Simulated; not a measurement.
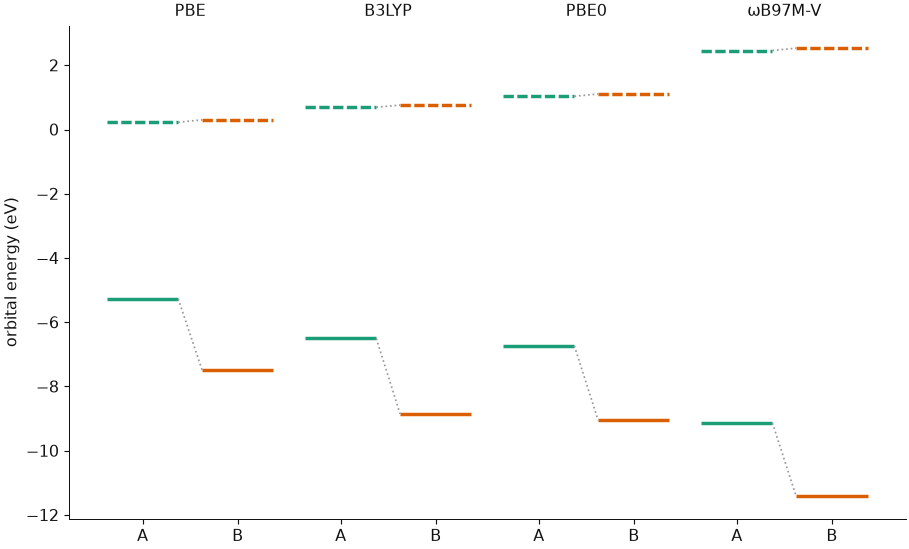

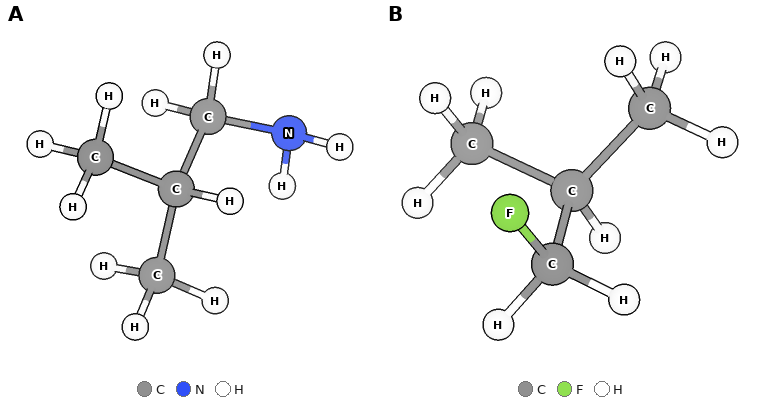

One change: A, C₄H₁₁N (SMILES CC(C)CN), becomes B, C₄H₉F (SMILES CC(C)CF). NH₂ on C is replaced by F. HOMO (solid) and LUMO (dashed) computed in def2-TZVPP at PBE0-D4/def2-TZVP geometries, both minima by their frequencies, gas phase. Empty levels above zero depend strongly on the basis.

Q: What does the change do to HOMO and LUMO?

A: PBE: the HOMO falls by 2.21 eV, the LUMO rises by 0.07 eV, and the separation goes from 5.50 to 7.78 eV. B3LYP: the HOMO falls by 2.35 eV, the LUMO rises by 0.07 eV, and the separation goes from 7.20 to 9.61 eV. PBE0: the HOMO falls by 2.32 eV, the LUMO rises by 0.07 eV, and the separation goes from 7.77 to 10.16 eV. ωB97M-V: the HOMO falls by 2.28 eV, the LUMO rises by 0.08 eV, and the separation goes from 11.60 to 13.96 eV.

Q: Do the functionals agree on the effect?

A: They agree on the direction for both levels; the HOMO shift lies between −2.35 and −2.21 eV and the LUMO shift between 0.07 and 0.08 eV, while the separations themselves differ by up to 6.2 eV between functionals.

Caveats: one conformer of each flexible molecule.
